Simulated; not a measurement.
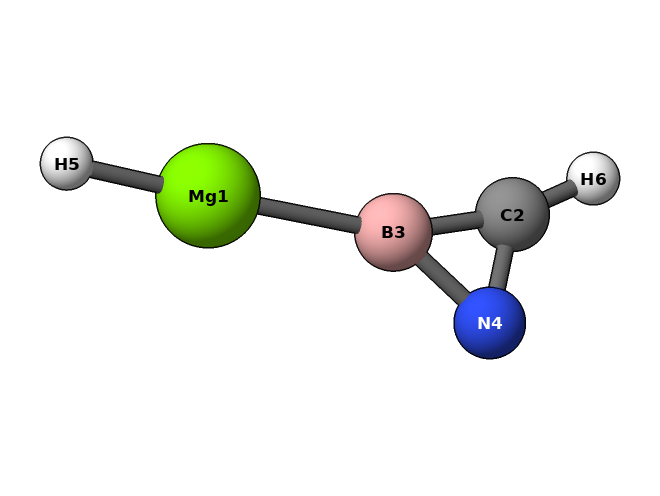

The questions are on Mulliken charges. The computed structure is the end point of a PBE-D4/def2-SVP optimisation. No frequency run is at hand to confirm it as a minimum. Level of theory: RKS PBE-D4/def2-SVP.

List the Mulliken charges.

| atom | value (e) |
| --- | --- |
| Mg1 | 0.08 |
| C2 | 0.18 |
| B3 | −0.18 |
| N4 | −0.08 |
| H5 | −0.04 |
| H6 | 0.05 |

Mulliken values depend strongly on the basis set and can even reverse the polarity of a bond.

Timing: the run behind this (6 atoms in its input) needed 29 s of wall time on 2 threads of Arm Neoverse V1. The host was shared, and the program was a development build.
